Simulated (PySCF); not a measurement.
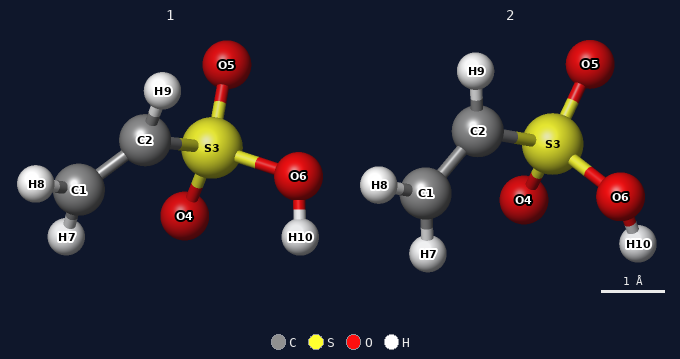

Two geometries of C2H4O3S, drawn at one scale. One is the start of a relaxation, the other its converged end. Style: ball-and-stick. Shown at a tilt.

Computed with PySCF 2.14.0, density-fitted response routines, PBE0-D3(BJ)/def2-SVP geometry optimisation, gas phase. 

> Which geometry has the lower energy?

Structure 1 is the relaxed one. The start comes from MMFF94s. H9 moves most after the best rigid fit: 0.63 Å. By element the largest moves are H 0.63 Å, O 0.47 Å, C 0.22 Å, S 0.08 Å. Some distances before and after: C2–S3 1.729 → 1.761 Å, C2–H9 1.081 → 1.093 Å, C1–C2 1.340 → 1.329 Å, S3–O6 1.612 → 1.623 Å. Among the angles between lasting bonds that change: C1–C2–H9 122.3° → 125.9°, S3–C2–H9 116.8° → 113.7°, O4–S3–O6 105.1° → 107.5°. Among other motions, groups turn about S3–O6 by about 40°, C2–S3 by about 35°. After 15 geometry steps the energy has fallen by 0.169 eV. Largest force component: 1.2 eV/Å at the start, 0.022 eV/Å at the end. The run took of the order of 60 core-seconds on a shared host.
